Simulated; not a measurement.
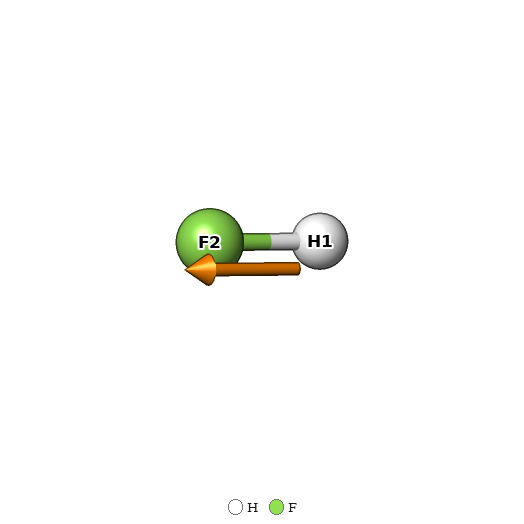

The arrows show one normal mode. Harmonic vibrations computed with RKS PBE0-D4/def2-TZVP at a stationary point of the same level.

### What kind of motion is it?

Mostly F–H stretching.

### Estimate its harmonic wavenumber.

4154 cm⁻¹; it is mode 1 of 1 counted from the lowest.

The PBE0-D4/def2-TZVP vibrational analysis behind this (2 atoms in its input) took 0.65 s of wall time on 8 threads of Arm Neoverse V2. The host was shared, so the time is rough. The program was a development build.
